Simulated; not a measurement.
# Electron–phonon scattering in MgTl in the Bh ordering, part 2 of 4

Each step names its level of theory.

So far. Step 2 (Relaxation): The largest force is now zero by symmetry and the largest stress component 0.014 GPa. Step 3 (Tight relaxation): The largest force is now zero by symmetry and the largest stress component 0.0019 GPa, small enough for phonons.

The structure was built from a prototype and need not be the compound's stable phase.

## (4) Phonons by linear response: q 2×2×1, k 6×6×3

Level of this step: DFT PBE, scalar-relativistic, plane waves, PAW.

Couplings are defined for a stable lattice alone, so phonons come first.

Contents of input.yaml:

```yaml
crystal:
  lattice:
    - [3.4657024767, 3.0098e-06, 0.0]
    - [-1.7328538449, 3.0013848818, 0.0]
    - [0.0, 0.0, 4.9919873894]
  atoms:
    - { symbol: Mg, position: [0.3333333333, 0.6666666667, 0.25] }
    - { symbol: Tl, position: [0.6666666667, 0.3333333333, 0.75] }
kpoints:
  mp_grid: { grid: [6, 6, 3] }
hamiltonian:
  xc: pbe
scf:
  occupations: { method: methfessel_paxton, width: 0.2 }
output:
  eigenvalues: true
phonons:
  method: dfpt
  qmesh: [2, 2, 1]
  temperatures: { t_max: 1000, t_step: 50 }
  qpath:
    path:
      - [[0.0, 0.0, 0.0], [0.5, 0.0, 0.0], [0.33333333, 0.33333333, 0.0], [0.0, 0.0, 0.0], [0.0, 0.0, 0.5], [0.5, 0.0, 0.5], [0.33333333, 0.33333333, 0.5], [0.0, 0.0, 0.5]]
      - [[0.5, 0.0, 0.5], [0.5, 0.0, 0.0]]
      - [[0.33333333, 0.33333333, 0.5], [0.33333333, 0.33333333, 0.0]]
    npoints: 10
```

Launch:

```console
dft run input.yaml --threads 4 --pin off --max-ram 8192MiB --backend cpu --events-out ev --progress --plain --runs-dir out
```

Numbers of over 12 decimals in the logs are rounded to 6 here.

The program printed:

```text
[...]
Crystal: 2 atoms, lattice volume = 51.926 Å³
Basis set: ecut = 420 eV, 1031 PW (Γ), exchange–correlation on 48×48×72 points (8 copies of the dense FFT grid, shifted against one another)
Bands: 16, of which v1, the nominal top of the filled ones, is band 12 counted from 1 (11 counted from 0)
Symmetry: 12 space group operations
k-points: 14 of 108 (time reversal used)
[...]
SCF iter   1: F=—  HF=-13368.044018 eV  |F-HF|=—  |Δ(HF+E_count)|=         —  Δρ=2.35e-3  dr2=7.86e-3  ethr=1.77e-3  ⟨swp⟩=5.2  Hψ=1095  notcnv=0
[...]
SCF iter   8: F=-13368.040713 eV  HF=-13368.040713 eV  |F-HF|=3.64e-12  |Δ(HF+E_count)|=  1.27e-11  S|Δr|=    0.00e0  Δρ=2.38e-8  dr2=5.15e-13  ethr=1.00e-12  ⟨swp⟩=6.5  Hψ=976  notcnv=0
SCF 1 converged in 8 iterations: F = -13368.040713 eV  dr2 = 5.15e-13
[...]
phonons: the bands overlap, so this run is a metal and interpolates without the dipole-dipole term. If the crystal is really an insulator or semiconductor, its LO-TO splitting is missing
NSCF: frozen V_eff on 14 k-points
[...]
DFPT response loops at q = (0, 0, 0) (fractional): preconditioner auto → Kerker (q_TF=auto, 2.382 Å⁻¹) (partly filled bands, converged f_vac=0.000); β = 1.00, the filter's whole step (`scf.mixing.beta` (0.50) is not read by the response loops under this deck's `scf.mixing.preconditioner`; to damp them name `kerker` or `kerker_dos`, under which they read `scf.mixing.beta`, and type it under 1.00, their step now; both keys bind the ground state too); Broyden in place of MSR1
[...]
SCF converged after 8 iterations
Stability not checked: this state was not tested for a lower state beside it, because cold or Methfessel-Paxton smearing, or corrected tetrahedra, fill the levels in a way that the test cannot read (fill_not_monotonic; see scf.lower_state_search)
Free energy (F): -13368.040713 eV
[...]
Internal energy: -13368.043444 eV  (E = F + TS)
E sigma→0 (E₀):  -13368.041396 eV
Entropy (-TS):   0.002731 eV (1.366 meV/atom)
Fermi energy:    8.237735 eV
[...]
--- Band table (eV; the first three rows and the last of 14) ---
  k-point 0: bands = [... 8 lower, -3.0496, -0.9321, 6.4398, 7.0035, 15.8912, 15.8912, 17.9012, 18.3118]
  k-point 1: bands = [... 8 lower, -3.0527, -0.4919, 3.4074, 11.5490, 16.5733, 16.5733, 17.0837, 18.3633]
  k-point 2: bands = [... 8 lower, -3.0663, -0.4457, 6.9903, 7.3961, 12.2135, 14.4483, 16.2325, 18.3685]
  k-point 13: bands = [... 8 lower, -3.0748, 3.7473, 7.2067, 7.6076, 8.0589, 10.0146, 10.2021, 16.4436]
--- Phonons (Γ-DFPT): 4 representative perturbations + reference (Σ response iterations 12) ---
  ASR residual: 3.422e-5 → 0.000e0 eV/Å²; symmetrization residual: 8.134e-6 eV/Å²
  ASR residual per site (eV/Å²): 1.03e-5 3.42e-5
  Γ frequencies (cm⁻¹): 0.00 0.00 0.00 79.31 79.31 191.86
--- Phonons (arbitrary-q DFPT): 2 irreducible q on the 2×2×1 mesh ---
  q = [0.0000, 0.0000, 0.0000] (star 1, of the zone-centre solve; hermiticity 5.53e-6, symmetrization 1.69e-7): -0.00 -0.00 0.00 79.31 79.31 191.86
  q = [0.0000, -0.5000, 0.0000] (star 3, 6 solved perturbations in 212 linear systems a pass and spin channel, the states on 40 of 108 k-point pairs; hermiticity 2.42e-5, symmetrization 6.43e-6): 38.84 52.54 79.01 116.67 157.27 167.43
  sum rule: each row above includes the acoustic sum rule's correction from the zone centre's row sums; it moved no ω² by more than (0.34 cm⁻¹)²
  mesh force constants: q→R imaginary residual 1.25e-17; ASR residual 3.422e-5 → 0.000e0 eV/Å²; symmetrization residual 3.553e-15 eV/Å²
  interpolated dispersion: 93 rows × 6 modes
  density of states and harmonic sums: on the 20×20×13 q-mesh, interpolated from the force constants of a 2×2×1 supercell (no non-analytic term)
  largest difference from the sums on the solved wave vectors: F 1.80e-1 eV, S 2.45e-4 and C_V 6.46e-5 eV/K
  zero-point energy: 0.035805 eV/cell   skipped modes (ω ≤ 0): 3   left out of the sums: 9.62e-5 of the cell's modes: C_V's classical limit lies that fraction below 3 k_B per atom; for a crystal, a wire or a layer, F and S can be off by more, and a phonons.interpolated_qmesh denser along its periods is the remedy for the sampling
```

The job ended after 6.1 s (4 threads of Intel Xeon Platinum 8375C at 2.90GHz (Ice Lake), shared host; peak memory 0.52 GiB; 21 s of CPU time).

This step gave:

```yaml
zero_point_energy: 0.03580 eV/cell
share_of_imaginary_modes_in_the_plain_interpolation_between_solved_wavevectors: 0
highest_frequency_solved_or_plainly_interpolated: 191.9 cm⁻¹
debye_temperature_second_moment: 201 K
```

Solved on the 2×2×1 mesh alone; all other wavevectors are interpolated, and an axis with one point has no dispersion of its own. The phonon branches at the labelled points (cm⁻¹):

| point | branch 1 | branch 2 | branch 3 | branch 4 | branch 5 | branch 6 |
| --- | --- | --- | --- | --- | --- | --- |
| Γ | 0 | 0 | 0 | 79 | 79 | 192 |
| M | 39 | 52 | 79 | 117 | 157 | 167 |
| K | 59 | 66 | 68 | 143 | 144 | 163 |
| Γ | 0 | 0 | 0 | 79 | 79 | 192 |
| A | 26 | 26 | 62 | 75 | 75 | 181 |
| L | 47 | 59 | 79 | 114 | 157 | 165 |
| H | 59 | 68 | 68 | 143 | 143 | 163 |
| A | 26 | 26 | 62 | 75 | 75 | 181 |
| jump to L | 47 | 59 | 79 | 114 | 157 | 165 |
| M | 39 | 52 | 79 | 117 | 157 | 167 |
| jump to H | 59 | 68 | 68 | 143 | 143 | 163 |
| K | 59 | 66 | 68 | 143 | 144 | 163 |

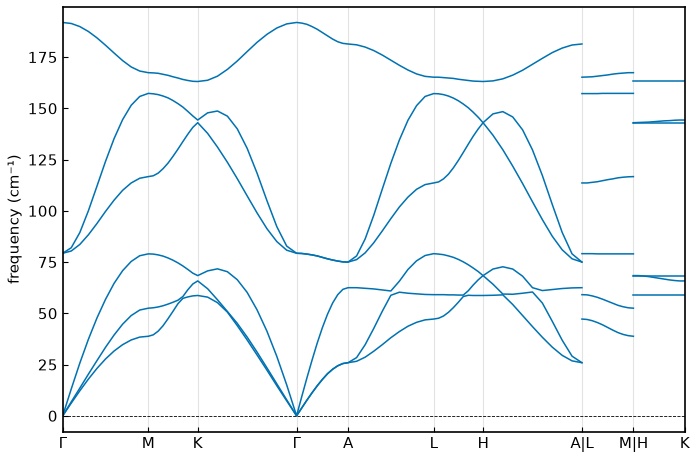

Phonon branches along the path.

Lowest modes at the softest wavevector of the mesh. The modes at q = (0.000, 0.500, 0.000) (shares of kinetic energy by element, %):

| mode | frequency (cm⁻¹) | Mg % | Tl % |
| --- | --- | --- | --- |
| 1 | 38.8 | 6 | 94 |
| 2 | 52.5 | 3 | 97 |
| 3 | 79.0 | 0 | 100 |
| 4 | 116.7 | 94 | 6 |
| 5 | 157.3 | 100 | 0 |
| 6 | 167.4 | 97 | 3 |

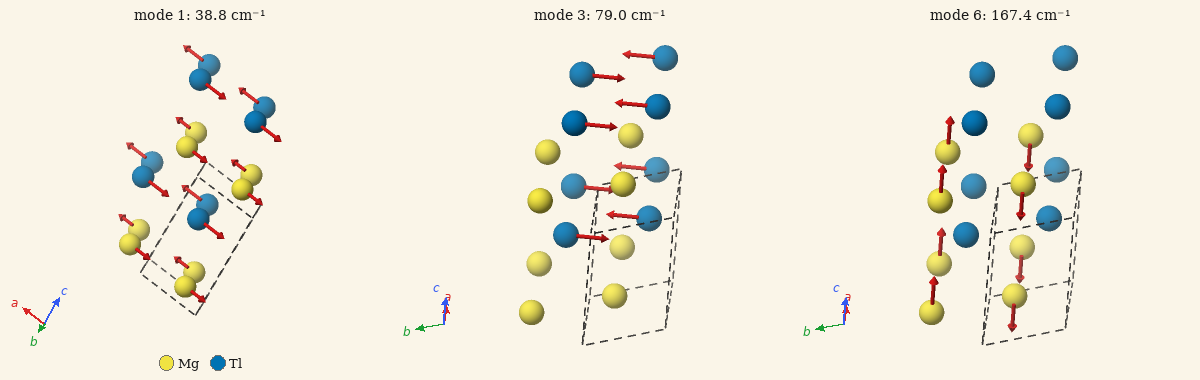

Displacement patterns of modes 1, 3 and 6 at q = (0.000, 0.500, 0.000); arrows are exaggerated. 2×2×2 cells are drawn.

Among the solved wavevectors the lowest mode, translations apart, is 38.8 cm⁻¹, so these are real on this k mesh.

## (5) Resistivity: q 2×2×1, k 6×6×3, scattering 8×8×8

The cheapest meshes give a first estimate and the cost of a run.

input.yaml, as its differences from that of step 4:

```diff
@@ -26 +26,5 @@
     npoints: 10
+  electrical_resistivity:
+    mesh: [8, 8, 8]
+    temperatures: [20.0, 50.0, 77.0, 100.0, 150.0, 200.0, 300.0, 400.0, 600.0, 800.0]
+  electron_occupations: "off"
```

The program printed:

```text
[...]
Crystal: 2 atoms, lattice volume = 51.926 Å³
Basis set: ecut = 420 eV, 1031 PW (Γ), exchange–correlation on 48×48×72 points (8 copies of the dense FFT grid, shifted against one another)
Bands: 16, of which v1, the nominal top of the filled ones, is band 12 counted from 1 (11 counted from 0)
Symmetry: 12 space group operations
k-points: 14 of 108 (time reversal used)
[...]
SCF iter   1: F=—  HF=-13368.044018 eV  |F-HF|=—  |Δ(HF+E_count)|=         —  Δρ=2.35e-3  dr2=7.86e-3  ethr=1.77e-3  ⟨swp⟩=5.2  Hψ=1095  notcnv=0
[...]
SCF iter   8: F=-13368.040713 eV  HF=-13368.040713 eV  |F-HF|=3.64e-12  |Δ(HF+E_count)|=  1.27e-11  S|Δr|=    0.00e0  Δρ=2.38e-8  dr2=5.15e-13  ethr=1.00e-12  ⟨swp⟩=6.5  Hψ=976  notcnv=0
SCF 1 converged in 8 iterations: F = -13368.040713 eV  dr2 = 5.15e-13
[...]
SCF iter   1: F=—  HF=-13368.044018 eV  |F-HF|=—  |Δ(HF+E_count)|=         —  Δρ=2.35e-3  dr2=7.86e-3  ethr=1.77e-3  ⟨swp⟩=5.2  Hψ=1095  notcnv=0
[...]
SCF iter   8: F=-13368.040713 eV  HF=-13368.040713 eV  |F-HF|=3.64e-12  |Δ(HF+E_count)|=  1.27e-11  S|Δr|=    0.00e0  Δρ=2.34e-8  dr2=5.06e-13  ethr=1.00e-12  ⟨swp⟩=2.4  Hψ=459  notcnv=0
SCF 2 converged in 8 iterations: F = -13368.040713 eV  dr2 = 5.06e-13
[...]
SCF converged after 8 iterations
[...]
Free energy (F): -13368.040713 eV
[...]
Internal energy: -13368.043444 eV  (E = F + TS)
E sigma→0 (E₀):  -13368.041396 eV
Entropy (-TS):   0.002731 eV (1.366 meV/atom)
Fermi energy:    8.237735 eV
[...]
--- Band table (eV; the first three rows and the last of 14) ---
  k-point 0: bands = [... 8 lower, -3.0496, -0.9321, 6.4398, 7.0035, 15.8912, 15.8912, 17.9012, 18.3118]
  k-point 1: bands = [... 8 lower, -3.0527, -0.4919, 3.4074, 11.5490, 16.5733, 16.5733, 17.0837, 18.3633]
  k-point 2: bands = [... 8 lower, -3.0663, -0.4457, 6.9903, 7.3961, 12.2135, 14.4483, 16.2325, 18.3685]
  k-point 13: bands = [... 8 lower, -3.0748, 3.7473, 7.2067, 7.6076, 8.0589, 10.0146, 10.2021, 16.4436]
[...]
ASR residual: 3.757e-5 → 0.000e0 eV/Å²; symmetrization residual: 1.665e-7 eV/Å²
  ASR residual per site (eV/Å²): 1.70e-5 3.76e-5
  Γ frequencies (cm⁻¹): 0.00 0.00 0.00 79.31 79.31 191.86
--- Phonons (arbitrary-q DFPT): 2 irreducible q on the 2×2×1 mesh ---
[...]
interpolated dispersion: 93 rows × 6 modes
[...]
--- Electrical resistivity: potentials and phonons of a 2×2×1 supercell ---
  scattering by harmonic phonons alone, with no dipole-dipole term; scattering by other electrons, impurities, surfaces and spin disorder is left out, and so is spin–orbit coupling
  the resistivity is that of a variational response, whose dependence on the energy is improved iteratively
  at the Fermi level of each mesh (of a tensor a third of its trace):
           mesh   spin    states/(eV spin)  plasma energy (eV)         λ      λ_tr    ħω_log (meV)
          8×8×8                     0.4184              8.0483    0.6201    0.5094           7.546
          4×4×4                     0.4188              6.1859    0.6217    0.5605           7.644
  resistivity on the deck's mesh, µΩ·cm:
     T (K)       trace/3  mesh converged            xx            yy            zz    lowest order   relaxation time
     20.00     1.6943e-1              no     1.8147e-1     1.8147e-1     1.4535e-1       2.0381e-1         1.9384e-1
     50.00      1.0765e0              no      1.1260e0      1.1260e0     9.7748e-1        1.1235e0          1.2495e0
     77.00      2.0049e0              no      2.0831e0      2.0831e0      1.8486e0        2.0495e0          2.3560e0
    100.00      2.7938e0              no      2.8928e0      2.8928e0      2.5959e0        2.8360e0          3.3005e0
    150.00      4.4648e0              no      4.6062e0      4.6062e0      4.1821e0        4.5092e0          5.2990e0
    200.00      6.0956e0              no      6.2787e0      6.2787e0      5.7293e0        6.1483e0          7.2457e0
    300.00      9.3097e0              no      9.5732e0      9.5732e0      8.7828e0        9.3874e0          1.1077e1
    400.00      1.2509e1              no      1.2846e1      1.2846e1      1.1835e1        1.2620e1          1.4883e1
    600.00      1.8945e1              no      1.9415e1      1.9415e1      1.8006e1        1.9139e1          2.2519e1
    800.00      2.5444e1              no      2.6044e1      2.6044e1      2.4244e1        2.5727e1          3.0206e1
  mean free path at 20 K (of a tensor a third of its trace): 696 nm by what each carries, 590 by the Fermi surface alone
  Hall coefficient in a weak field at 20 K (a third of the trace): -1.833e-11 m³/C (how far it moves between the two finest meshes is not known); by each state's relaxation time: -5.079e-11 m³/C; by a constant relaxation time: -3.458e-11 m³/C
[...]
the resistivity times a path that all electrons share, by the Fermi surface of the deck's mesh alone (a third of the trace): 9.857e-16 Ω·m²
  not converged in the mesh (λ_tr; the resistivity at 20 K by 323.94 %; the resistivity at 50 K by 434.98 %; the resistivity at 77 K by 523.90 %; the resistivity at 100 K by 461.90 %; the resistivity at 150 K by 431.91 %; the resistivity at 200 K by 360.98 %; the resistivity at 300 K by 314.02 %; the resistivity at 400 K by 283.59 %; the resistivity at 600 K by 247.61 %; the resistivity at 800 K by 223.95 %): between [...]
  vibrations of 4 cells: unjudged by the run; compare a larger repeat
  the changes of the potential over all sites missed a rigid shift's by 0.00 % (the site terms' by 0.01 %)
  between the force constants' wavevectors the phonons are obtained by Fourier interpolation alone: phonons.electron_occupations is off
```

Wall time 18 s (4 threads); peak memory 0.81 GiB.

This step gave:

```yaml
resistivity_at_300_k: 9.31 μΩ cm, mean of the axes
coupling_constant_lambda: 0.6201
density_of_states_at_the_fermi_level: 0.4184 states/eV a spin and cell
log_mean_phonon_energy_omega_log: 7.546 meV
transport_coupling_constant_lambda_tr: 0.5277, 0.5277, 0.4728 (xx, yy, zz)
drude_plasma_energy: 8.074, 8.074, 7.997 eV (xx, yy, zz)
resistivity_times_mean_free_path: 9.68, 9.68, 10.21 × 10⁻¹⁶ Ω m² (xx, yy, zz)
second_moment_phonon_energy_omega: 10.83 meV, from the broadened α²F curve
coupling_lambda_by_branch: 0.193, 0.147, 0.103, 0.0404, 0.0959, 0.0413 (branches by rank of frequency)
```

Some points of the scattering mesh along the symmetry lines, up to three branches each (those of largest λ), at most 39 rows; the frequencies are those of the scattering step, which can differ from the solved and plainly interpolated ones; single rows converge slowly. Mode couplings:

| q1 | q2 | q3 | branch | ħω (meV) | λ_q | half width (meV) |
| --- | --- | --- | --- | --- | --- | --- |
| 0.375 | 0 | 0 | 1 | 4.46 | 0.237 | 0.00619 |
| 0.375 | 0 | 0 | 2 | 5.82 | 0.145 | 0.00646 |
| 0.375 | 0 | 0 | 5 | 18.39 | 0.161 | 0.0717 |
| 0.25 | 0.25 | 0 | 1 | 6.6 | 0.116 | 0.00663 |
| 0.25 | 0.25 | 0 | 3 | 8.84 | 0.107 | 0.011 |
| 0.25 | 0.25 | 0 | 5 | 18.34 | 0.143 | 0.0633 |
| 0 | 0 | 0.375 | 1 | 2.93 | 0.378 | 0.00428 |
| 0 | 0 | 0.375 | 2 | 2.93 | 0.378 | 0.00428 |
| 0 | 0 | 0.375 | 6 | 22.7 | 0.13 | 0.0879 |
| 0.25 | 0 | 0.5 | 1 | 4.72 | 0.241 | 0.00705 |
| 0.25 | 0 | 0.5 | 2 | 7.29 | 0.141 | 0.00985 |
| 0.25 | 0 | 0.5 | 3 | 7.55 | 0.127 | 0.00952 |
| 0.375 | 0.25 | 0.5 | 1 | 7.29 | 0.1 | 0.00698 |
| 0.375 | 0.25 | 0.5 | 2 | 7.74 | 0.142 | 0.0112 |
| 0.375 | 0.25 | 0.5 | 3 | 9.04 | 0.0809 | 0.00869 |
| 0.125 | 0.125 | 0.5 | 1 | 4.59 | 0.213 | 0.00591 |
| 0.125 | 0.125 | 0.5 | 2 | 6.55 | 0.114 | 0.00645 |
| 0.125 | 0.125 | 0.5 | 3 | 7.59 | 0.126 | 0.0095 |
| 0.5 | 0 | 0.375 | 1 | 5.7 | 0.0959 | 0.0041 |
| 0.5 | 0 | 0.375 | 2 | 7.21 | 0.111 | 0.00762 |
| 0.5 | 0 | 0.375 | 3 | 9.8 | 0.109 | 0.0137 |
| 0.5 | 0 | 0 | 1 | 4.82 | 0.18 | 0.00549 |
| 0.5 | 0 | 0 | 2 | 6.51 | 0.131 | 0.0073 |
| 0.5 | 0 | 0 | 5 | 19.5 | 0.202 | 0.101 |

By its own test the run is not converged in the mesh. λ = 0.620 and 9.31 μΩ cm at 300 K. The run's own test puts 314 % between its two finest meshes on the component of the resistivity at 300 K that moves most, so it is not converged.

## (6) Electron–phonon run: q 3×3×2, k 9×9×4, scattering 12×12×8

The next rung changes the q mesh, which sets the reach of the force constants and couplings; the k mesh of the density and its response; the scattering mesh, which samples the Fermi surface; the phonon self-energy between the q points, now taken in.

input.yaml, as its differences from that of step 5:

```diff
@@ -9,3 +9,3 @@
 kpoints:
-  mp_grid: { grid: [6, 6, 3] }
+  mp_grid: { grid: [9, 9, 4] }
 hamiltonian:
@@ -18,3 +18,3 @@
   method: dfpt
-  qmesh: [2, 2, 1]
+  qmesh: [3, 3, 2]
   temperatures: { t_max: 1000, t_step: 50 }
@@ -27,4 +27,3 @@
   electrical_resistivity:
-    mesh: [8, 8, 8]
+    mesh: [12, 12, 8]
     temperatures: [20.0, 50.0, 77.0, 100.0, 150.0, 200.0, 300.0, 400.0, 600.0, 800.0]
-  electron_occupations: "off"
```

The program printed:

```text
[...]
Crystal: 2 atoms, lattice volume = 51.926 Å³
Basis set: ecut = 420 eV, 1031 PW (Γ), exchange–correlation on 48×48×72 points (8 copies of the dense FFT grid, shifted against one another)
Bands: 16, of which v1, the nominal top of the filled ones, is band 12 counted from 1 (11 counted from 0)
Symmetry: 12 space group operations
k-points: 36 of 324 (time reversal used)
[...]
vibrations of 18 cells: unjudged by the run; compare a larger repeat
[...]
at the force constants' own smearing the fine mesh and the k-points of their solves give squared frequencies that differ by 19.3 % of the larger at the most, at (0.3333, 0.3333, -0.5)
[key lines of the parts left out:]
SCF converged after 9 iterations
Free energy (F): -13368.003822 eV
Fermi energy:    8.175746 eV
```

It took 3.3 min on 4 threads; peak memory 3.8 GiB.

Numbers from this step:

| Quantity | Value |
| --- | --- |
| zero point energy | 0.03476 eV/cell |
| highest frequency, solved or plainly interpolated | 189.8 cm⁻¹ |
| Debye temperature (second moment) | 197 K |
| resistivity at 300 K | 10.46 μΩ cm, mean of the axes |
| coupling constant λ | 0.654 |
| density of states at the Fermi level | 0.4049 states/eV a spin and cell |
| log mean phonon energy ħω_log | 6.974 meV |
| transport coupling constant λ_tr | 0.5589, 0.5589, 0.5353 (xx, yy, zz) |
| Drude plasma energy | 7.843, 7.843, 7.942 eV (xx, yy, zz) |
| resistivity times mean free path | 10.15, 10.15, 10.33 × 10⁻¹⁶ Ω m² (xx, yy, zz) |
| second-moment phonon energy ħω₂ | 10.51 meV, from the broadened α²F curve |
| coupling λ by branch | 0.2, 0.166, 0.0961, 0.0438, 0.102, 0.0463 (branches by rank of frequency) |

Phonon-limited, linearised Boltzmann equation on a 12x12x8 mesh. The resistivity by temperature; values in μΩ cm:

| temperature (K) | along x | along z |
| --- | --- | --- |
| 20 | 0.245 | 0.212 |
| 50 | 1.32 | 1.19 |
| 77 | 2.38 | 2.18 |
| 100 | 3.28 | 3.02 |
| 150 | 5.18 | 4.81 |
| 200 | 7.04 | 6.55 |
| 300 | 10.7 | 9.98 |
| 400 | 14.4 | 13.4 |
| 600 | 21.7 | 20.3 |
| 800 | 29.2 | 27.4 |

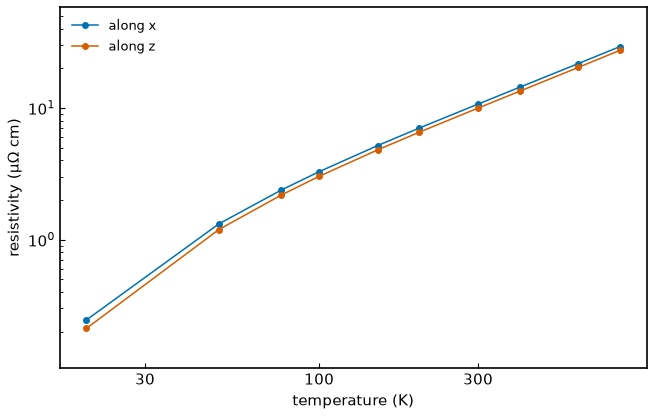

Resistivity, plotted against temperature.

Some states were left unconverged by the eigensolver. By its own test the run is not converged in the mesh. λ = 0.654 and 10.5 μΩ cm at 300 K, against 0.620 and 9.31 in the run with q 2×2×1, k 6×6×3, scattering 8×8×8 (+5.5 % and +12.4 %). The run's own test puts 103 % between its two finest meshes on the component of the resistivity at 300 K that moves most, more than that change. By the run's own test λ moves by 22 % between its two finest scattering meshes.

(Part 2 of 4 ends here.)

[Logs are printed without paths, hosts, clocks, repeated set-up lines and the standing remarks that a program may print on its own settings, such as how far it seeks lower states.]

[Hosts, paths, dates, database ids (printed as entryN), source tags and the programs' standing remarks are cut or masked in the printed files.]
